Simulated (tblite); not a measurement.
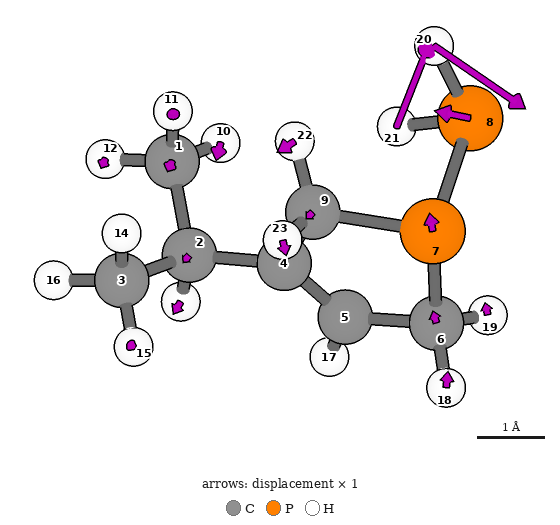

This is a relaxation of C₇H₁₄P₂. The starting structure is drawn; purple arrows show the displacements, at their true length. The two geometries are superimposed by the best rigid fit.

A ball-and-stick model, seen face on.

Method: GFN2-xTB geometry optimisation, gas phase (tblite). 

### Atoms of which element are displaced furthest, and by how much?

Hydrogen: up to 2.14 Å, against 0.59 Å for phosphorus.

### Describe the change and its energy.

Over 159 geometry steps the energy falls by 12.7 kcal/mol. The atom that moves furthest after the best rigid fit is an H atom (2.14 Å). Largest moves by element: H 2.14 Å, P 0.59 Å, C 0.22 Å. Some distances before and after: P–P 2.303 → 2.176 Å, C–P 1.821 → 1.865 Å, H–P 1.422 → 1.395 Å, C–C 1.478 → 1.497 Å. Among the angles between lasting bonds that change: C–P–C 99.2° → 90.2°, P–P–H 98.3° → 92.6°, C–C–P 99.8° → 105.3°. Groups turn about P–P by about 120°.

The GFN2-xTB geometry optimisation behind this (23 atoms in its input) took 2.8 s on one thread of Arm Neoverse N1, with a peak memory of 0.18 GiB. The host was shared with other jobs, which can slow a run.
